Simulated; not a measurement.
# 1T-SnO₂ 3 layers: electron bands

1T-SnO₂ 3 layers; a = 3.214 Å in the plane. These bands were taken from a PBE calculation by the program (a plane-wave cutoff of 420 eV and 18 × 18 × 1 k-points). Zero is the top of the valence band.

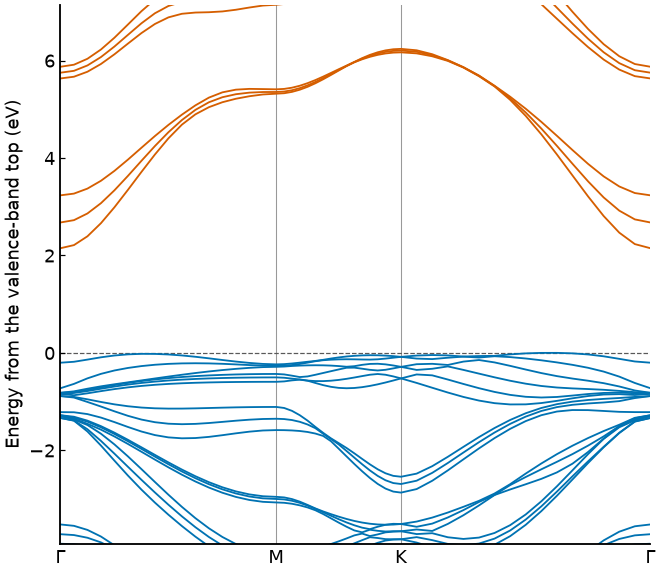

On the lines shown, the highest filled state is between Γ and K (about 38 % of the way from Γ), the lowest empty one at Γ. The gap between them is 2.15 eV and indirect; the smallest vertical gap is 2.35 eV, at Γ. PBE as a rule gives too small a gap, so the measured one is probably larger. Spin–orbit coupling is left out.

Cost of the run (SCF, bands and DOS, PBE-D4, SnO2, 9 atoms, k-mesh 18×18×1, cutoff 420 eV): 29 s of wall time on 4 threads of AMD EPYC 9R14 (Zen 4), shared host.
